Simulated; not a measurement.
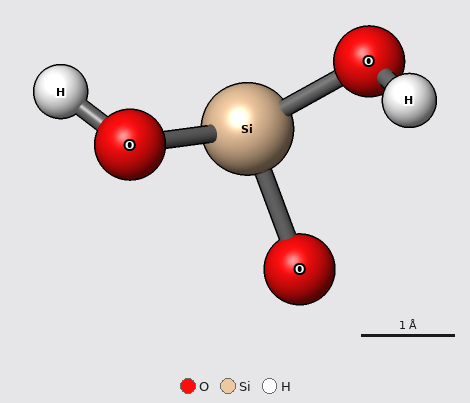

*The input geometry (ball-and-stick view, seen at a tilt).*

Run report: SiH2O3, geometry relaxation

The run: geometry relaxation of SiH2O3. Method and program: wB97X-V/def2-SVP, RKS.

Figures and captions count atoms from 1; the log counts them from 0 in places.

## Input file
```yaml
crystal:
  periodic: [false, false, false]
  atoms:
    - {symbol: O, position_ang: [-1.417600, 0.247800, 1.193000]}
    - {symbol: Si, position_ang: [-0.195800, 0.058700, 0.091000]}
    - {symbol: O, position_ang: [1.117100, -0.067300, 1.049800]}
    - {symbol: O, position_ang: [-0.249900, 1.339100, -0.902700]}
    - {symbol: H, position_ang: [1.271400, 0.633000, 1.686700]}
    - {symbol: H, position_ang: [-0.094000, 1.173100, -1.833800]}
basis:
  gaussian:
    orbitals: def2-SVP
total_charge: 0
hamiltonian:
  xc: {name: wB97X-V}
relax: {}
```

Run on 1 thread of Arm Neoverse V2, 24 GiB of memory available, shared host.

Launched with:
```bash
dft run run.yaml --threads 1 --pin off --max-ram 3480MiB --events-out events.jsonl --progress --plain --runs-dir runs
```

## Output
```
The last accepted step is kept in runs//last_step.txt (removed where the run ends without a failure and the disk answers)
Functional definition: wB97X-V
  name "wB97X-V"
  parameter omega = 0.3/bohr
  parameter cx = 0.167
  parameter cx1 = 0.603
  parameter cx2 = 1.194
  parameter css0 = 0.556
  parameter css1 = -0.257
  parameter cos0 = 1.219
  parameter cos1 = -1.850
  parameter b = 6.0
  parameter c = 0.01
  exchange = spin_sum(e_x_unif_sr(omega)*poly(b97_u_x, 1 - cx, cx1, cx2)) + cx*exact_x_sr(omega) + exact_x_lr(omega)
  correlation = spin_sum(e_c_pw_same_spin*poly(b97_u_same, css0, css1))
      + integral(e_c_pw_opposite_spin*poly(b97_u_opposite, cos0, cos1)) + vv10(b, c)
700 factors; integrals over basis functions are off by at most 4.2e-4 eV
219 factors; integrals over basis functions are off by at most 5.8e-7 eV
mean field evaluation 1: about -14028.6795 eV, gradient 7.5e1 eV
mean field evaluation 2: about -14006.9235 eV, gradient 1.2e2 eV
mean field evaluation 4: about -14040.0571 eV, gradient 6.5e0 eV
mean field evaluation 8: about -14040.1553 eV, gradient 1.7e-1 eV
mean field evaluation 16: about -14040.1552 eV, gradient 1.8e-4 eV
mean field -14040.15517204 eV, -515.9661858136 hartree, gradient 7.3e-5 eV, S^2 0.000000; 0 other end points of the search recorded, 0 dependent functions left out
the calculation of the forces begins
reference -14040.15517077 eV, -515.9661857669 hartree; 20, 20 occupied and 50, 50 virtual orbitals, 700 factors
relax step   1: F+E_penalty+E_count = -14040.15517204 eV  Δ(F+E_penalty+E_count) = +0.000e0 eV  max|allowed force component| = 6.505e0 eV/Å  Δτ_max = 0.0000 Å  (33 SCF iters, accepted)
these checks for a lower state are left out or cut short: starts, cluster_reference, orbital_swaps, neighbouring_geometries, increment
700 factors; integrals over basis functions are off by at most 3.9e-4 eV
219 factors; integrals over basis functions are off by at most 5.8e-7 eV
mean field -14041.32655614 eV, -516.0092333852 hartree, gradient 2.6e-5 eV, S^2 0.000000; 0 other end points of the search recorded, 0 dependent functions left out
[... from here on the field's lines of each further geometry are left out, up to the last ...]
relax step   2: F+E_penalty+E_count = -14041.32655614 eV  Δ(F+E_penalty+E_count) = -1.171e0 eV  max|allowed force component| = 4.669e0 eV/Å  Δτ_max = 0.1961 Å  (40 SCF iters, accepted)
relax step   3: F+E_penalty+E_count = -14042.07506479 eV  Δ(F+E_penalty+E_count) = -7.485e-1 eV  max|allowed force component| = 1.224e0 eV/Å  Δτ_max = 0.1996 Å  (33 SCF iters, accepted)
relax step   4: F+E_penalty+E_count = -14042.29584164 eV  Δ(F+E_penalty+E_count) = -2.208e-1 eV  max|allowed force component| = 4.596e-1 eV/Å  Δτ_max = 0.1999 Å  (34 SCF iters, accepted)
relax step   5: F+E_penalty+E_count = -14042.43553743 eV  Δ(F+E_penalty+E_count) = -1.397e-1 eV  max|allowed force component| = 1.591e0 eV/Å  Δτ_max = 0.1998 Å  (33 SCF iters, accepted)
relax step   6: F+E_penalty+E_count = -14042.48818934 eV  Δ(F+E_penalty+E_count) = -5.265e-2 eV  max|allowed force component| = 1.490e0 eV/Å  Δτ_max = 0.0965 Å  (32 SCF iters, accepted)
relax step   7: F+E_penalty+E_count = -14042.58052129 eV  Δ(F+E_penalty+E_count) = -9.233e-2 eV  max|allowed force component| = 1.462e0 eV/Å  Δτ_max = 0.0571 Å  (32 SCF iters, accepted)
relax step   8: F+E_penalty+E_count = -14042.70038825 eV  Δ(F+E_penalty+E_count) = -1.199e-1 eV  max|allowed force component| = 6.129e-1 eV/Å  Δτ_max = 0.2000 Å  (33 SCF iters, accepted)
relax step   9: F+E_penalty+E_count = -14042.70597115 eV  Δ(F+E_penalty+E_count) = -5.583e-3 eV  max|allowed force component| = 1.969e-1 eV/Å  Δτ_max = 0.0273 Å  (28 SCF iters, accepted)
relax step  10: F+E_penalty+E_count = -14042.70628219 eV  Δ(F+E_penalty+E_count) = -3.110e-4 eV  max|allowed force component| = 1.896e-1 eV/Å  Δτ_max = 0.0015 Å  (20 SCF iters, accepted)
relax step  11: F+E_penalty+E_count = -14042.70332516 eV  Δ(F+E_penalty+E_count) = +2.957e-3 eV  max|allowed force component| = 6.370e-1 eV/Å  Δτ_max = 0.0720 Å  (30 SCF iters, rejected (line search))
relax step  12: F+E_penalty+E_count = -14042.71091713 eV  Δ(F+E_penalty+E_count) = -4.635e-3 eV  max|allowed force component| = 4.496e-2 eV/Å  Δτ_max = 0.0360 Å  (28 SCF iters, accepted)
the calculation of the forces begins
reference -14042.71138948 eV, -516.0601250717 hartree; 20, 20 occupied and 50, 50 virtual orbitals, 700 factors
relax step  13: F+E_penalty+E_count = -14042.71139074 eV  Δ(F+E_penalty+E_count) = -4.736e-4 eV  max|allowed force component| = 9.320e-3 eV/Å  Δτ_max = 0.0147 Å  (28 SCF iters, accepted)
700 factors; integrals over basis functions are off by at most 5.2e-4 eV
219 factors; integrals over basis functions are off by at most 6.2e-7 eV
mean field evaluation 96: about -14029.3871 eV, gradient 8.6e1 eV
```

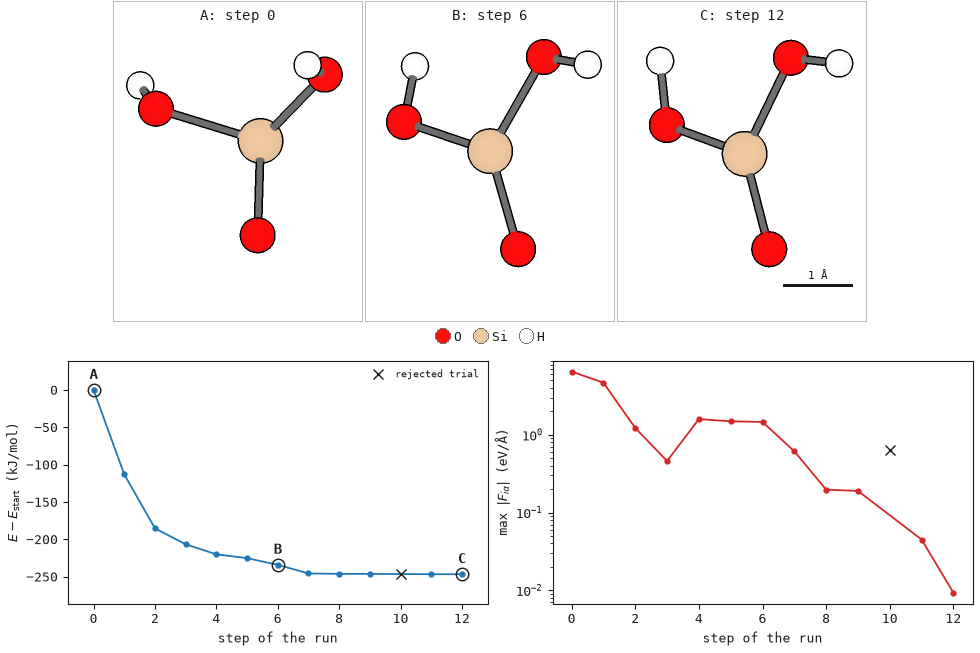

*Frames of the relaxation (ball-and-stick view, seen at a tilt) above the curves, on which the letters mark them (the first geometry is step 0 here and step 1 in the log).*

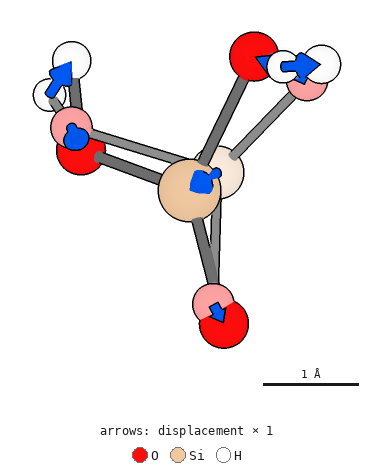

*Start (faint) and end (solid) with the displacements as blue arrows, at true length (ball-and-stick view, seen at a tilt). The two geometries are laid on each other by the best rigid fit.*

Over 12 geometry steps the energy falls by 246.6 kJ/mol. Largest force component: 6.5 eV/Å at the start, 0.0093 eV/Å at the end. The line search rejected the trial step at point 10 (counted from 0) and went back. The largest move after the best rigid fit is that of O3, 0.61 Å. By element the largest moves are O 0.61 Å, Si 0.55 Å, H 0.50 Å. Among the contacts that change: O1–Si2 1.656 → 1.520 Å, Si2–O3 1.631 → 1.640 Å, Si2–O4 1.622 → 1.629 Å, O3–H5 0.959 → 0.966 Å. Among the angles that change: O1–Si2–O3 102.2° → 127.2°, O1–Si2–O4 107.0° → 127.5°, O3–Si2–O4 116.6° → 105.3°. (Atoms are counted from 1 in the order of the input.)

```
mean field -14042.71139074 eV, -516.0601251180 hartree, gradient 1.5e-5 eV, S^2 0.000000; 1 other end points of the search recorded, 0 dependent functions left out
the calculation of the forces begins
reference -14042.71138948 eV, -516.0601250717 hartree; 20, 20 occupied and 50, 50 virtual orbitals, 700 factors
Total energy: -14042.71138948 eV, -516.0601250717 hartree
Atom 0 at    -1.579318     0.167202     1.305932 Å, force    -0.004354    -0.000479     0.002306 eV/Å
Atom 1 at    -0.418118     0.496954     0.382970 Å, force    -0.002036     0.000839    -0.002748 eV/Å
Atom 2 at     1.181159     0.423876     0.736456 Å, force     0.002002    -0.003610     0.009320 eV/Å
Atom 3 at    -0.494512     0.997191    -1.164972 Å, force     0.000017    -0.002313     0.003569 eV/Å
Atom 4 at     1.396219     0.137817     1.633603 Å, force     0.001453     0.003339    -0.009312 eV/Å
Atom 5 at     0.345769     1.161361    -1.609990 Å, force     0.002917     0.002224    -0.003136 eV/Å
Dipole moment:     0.858924     0.093161    -0.220949 e Å
```

## Trajectory as extended XYZ (Å, eV, eV/Å), 13 frames, from step=1 to step=13
```
6
Properties=species:S:1:pos:R:3:forces:R:3 step=1 energy=-14040.15517
O    -1.4176    0.2478    1.1930    1.5303  -1.7186  -3.1566
Si   -0.1958    0.0587    0.0910   -4.0599   2.5795   6.5047
O     1.1171   -0.0673    1.0498    1.9203  -1.1335  -1.2446
O    -0.2499    1.3391   -0.9027    0.6952  -0.2758  -1.6658
H     1.2714    0.6330    1.6867   -0.1779   0.1871   0.0788
H    -0.0940    1.1731   -1.8338    0.0920   0.3612  -0.5164
6
Properties=species:S:1:pos:R:3:forces:R:3 step=2 energy=-14041.32656
O    -1.5666    0.1535    1.1642    2.9994  -0.6506  -2.9418
Si   -0.2409    0.2046    0.2140   -3.9190   1.8004   4.6685
O     1.1720   -0.0609    1.0269    0.3639  -0.2564  -1.2101
O    -0.2506    1.3710   -0.9540    0.6226  -1.0816  -0.5535
H     1.3880    0.5922    1.7046   -0.1010  -0.0510  -0.0035
H    -0.0707    1.1240   -1.8717    0.0341   0.2393   0.0404
6
Properties=species:S:1:pos:R:3:forces:R:3 step=3 energy=-14042.07507
O    -1.6101    0.0838    1.1178    1.2243   0.0265  -0.9532
Si   -0.2942    0.3499    0.3399   -1.2196   0.7594   0.9325
O     1.1922   -0.0452    0.9768   -0.3315   0.6533  -0.5129
O    -0.2505    1.3718   -0.9801    0.3333  -1.0912   0.4464
H     1.4399    0.5490    1.7095   -0.0399  -0.4308  -0.2426
H    -0.0461    1.0752   -1.8800    0.0334   0.0827   0.3298
6
Properties=species:S:1:pos:R:3:forces:R:3 step=4 energy=-14042.29584
O    -1.6465    0.0474    1.1388    0.2669   0.1115  -0.0700
Si   -0.3675    0.4309    0.4017    0.2338   0.0988  -0.2060
O     1.1906    0.0897    0.8294   -0.2926   0.3206   0.1680
O    -0.2546    1.3356   -0.9564   -0.2856  -0.3156  -0.4175
H     1.4424    0.4650    1.6844    0.0959  -0.3607   0.0659
H     0.0669    1.0158   -1.8138   -0.0183   0.1455   0.4596
6
Properties=species:S:1:pos:R:3:forces:R:3 step=5 energy=-14042.43554
O    -1.6083    0.0314    1.1478    0.3887   0.5109   0.1571
Si   -0.3739    0.5650    0.4199   -0.5154  -0.8006  -0.4807
O     1.1981    0.2584    0.7690    0.4605   0.5537   1.5911
O    -0.4108    1.2902   -1.0474   -0.0861  -0.1254   0.1389
H     1.4486    0.2717    1.7343   -0.4176  -0.3052  -1.4732
H     0.1775    0.9678   -1.7396    0.1699   0.1666   0.0668
6
Properties=species:S:1:pos:R:3:forces:R:3 step=6 energy=-14042.48819
O    -1.5853    0.0482    1.1900    0.8333   0.5573  -0.1604
Si   -0.3647    0.5660    0.4106   -1.1451  -0.5470  -0.3638
O     1.2170    0.3358    0.7843   -0.4265   0.6642  -1.3936
O    -0.4814    1.2643   -1.0882    1.4902  -0.9569  -0.2527
H     1.4014    0.1958    1.6980    0.2794  -0.4071   1.2628
H     0.2442    0.9741   -1.7106   -1.0313   0.6894   0.9077
6
Properties=species:S:1:pos:R:3:forces:R:3 step=7 energy=-14042.58052
O    -1.5818    0.0626    1.2271    0.5652   0.3855  -0.1125
Si   -0.3847    0.5530    0.4080   -0.6145  -0.2589  -0.4605
O     1.2116    0.3898    0.7667   -0.5783   0.6352  -1.4618
O    -0.4782    1.2198   -1.1010    0.7998  -0.6474   0.1354
H     1.3808    0.1628    1.6622    0.3746  -0.5238   1.4598
H     0.2835    0.9964   -1.6789   -0.5468   0.4094   0.4397
6
Properties=species:S:1:pos:R:3:forces:R:3 step=8 energy=-14042.70039
O    -1.5619    0.1410    1.2924   -0.0291   0.0271  -0.0706
Si   -0.4101    0.5170    0.3734    0.0638  -0.2038   0.6129
O     1.1832    0.4670    0.7742   -0.0884   0.0068  -0.2810
O    -0.4957    1.0291   -1.1587    0.0194   0.0780  -0.2811
H     1.3821    0.0852    1.6375   -0.0300   0.0356   0.0653
H     0.3336    1.1451   -1.6350    0.0644   0.0564  -0.0454
6
Properties=species:S:1:pos:R:3:forces:R:3 step=9 energy=-14042.70597
O    -1.5695    0.1411    1.2919    0.0056  -0.0112  -0.0533
Si   -0.4091    0.4998    0.3771   -0.0710   0.0534   0.1969
O     1.1834    0.4432    0.7608    0.0103  -0.0115  -0.1675
O    -0.4915    1.0474   -1.1521   -0.0710  -0.0852  -0.0038
H     1.3837    0.1104    1.6435    0.0074  -0.0097   0.0684
H     0.3342    1.1425   -1.6372    0.1188   0.0643  -0.0407
6
Properties=species:S:1:pos:R:3:forces:R:3 step=10 energy=-14042.70628
O    -1.5699    0.1417    1.2925    0.0057  -0.0104  -0.0510
Si   -0.4096    0.4999    0.3775   -0.0684   0.0512   0.1896
O     1.1833    0.4430    0.7596    0.0081  -0.0109  -0.1636
O    -0.4915    1.0462   -1.1523   -0.0779  -0.0828  -0.0037
H     1.3839    0.1114    1.6426    0.0106  -0.0113   0.0721
H     0.3349    1.1422   -1.6359    0.1217   0.0641  -0.0435
6
Properties=species:S:1:pos:R:3:forces:R:3 step=11 energy=-14042.70333 accepted=F
O    -1.5800    0.1693    1.3150    0.0071   0.0016  -0.0313
Si   -0.4222    0.4942    0.3852   -0.0666   0.0304  -0.1529
O     1.1757    0.4303    0.7334    0.1732  -0.1226   0.3268
O    -0.4942    0.9770   -1.1721    0.5766   0.1709  -0.2313
H     1.3939    0.1273    1.6302   -0.0532   0.1124  -0.2626
H     0.3580    1.1864   -1.6077   -0.6370  -0.1929   0.3512
6
Properties=species:S:1:pos:R:3:forces:R:3 step=12 energy=-14042.71092
O    -1.5757    0.1595    1.3030    0.0108   0.0003  -0.0195
Si   -0.4151    0.4979    0.3817   -0.0314   0.0174   0.0409
O     1.1829    0.4293    0.7419   -0.0063  -0.0104  -0.0267
O    -0.4938    1.0114   -1.1613   -0.0331  -0.0310   0.0103
H     1.3899    0.1305    1.6364    0.0150   0.0004   0.0117
H     0.3430    1.1559   -1.6176    0.0450   0.0233  -0.0167
6
Properties=species:S:1:pos:R:3:forces:R:3 step=13 energy=-14042.71139
O    -1.5793    0.1672    1.3059   -0.0044  -0.0005   0.0023
Si   -0.4181    0.4970    0.3830   -0.0020   0.0008  -0.0027
O     1.1812    0.4239    0.7365    0.0020  -0.0036   0.0093
O    -0.4945    0.9972   -1.1650    0.0000  -0.0023   0.0036
H     1.3962    0.1378    1.6336    0.0015   0.0033  -0.0093
H     0.3458    1.1614   -1.6100    0.0029   0.0022  -0.0031
```

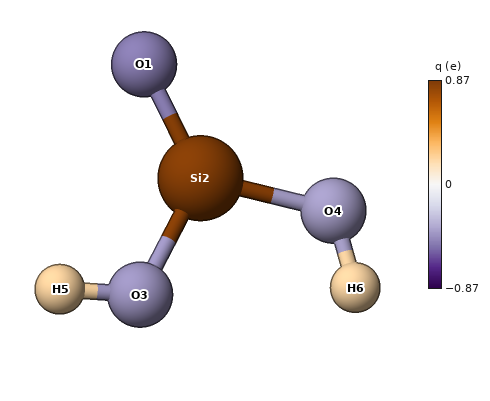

*Mulliken charges, as the colour of each atom (ball-and-stick view, seen at a tilt; atoms are numbered from 1 in the order of the input).*

By element: O −0.48 to −0.38, Si +0.83 and H +0.21 to +0.22 e.

## Summary

| quantity | value |
| --- | --- |
| outcome | converged |
| total energy | −516.060125 hartree |
| basis functions | 70 |
| largest force | 0.010 eV/Å |
| SCF solution under orbital rotations | stable |
| dipole moment | 4.28 D |
| wall time | 72 s |
| peak memory | 0.18 GiB |
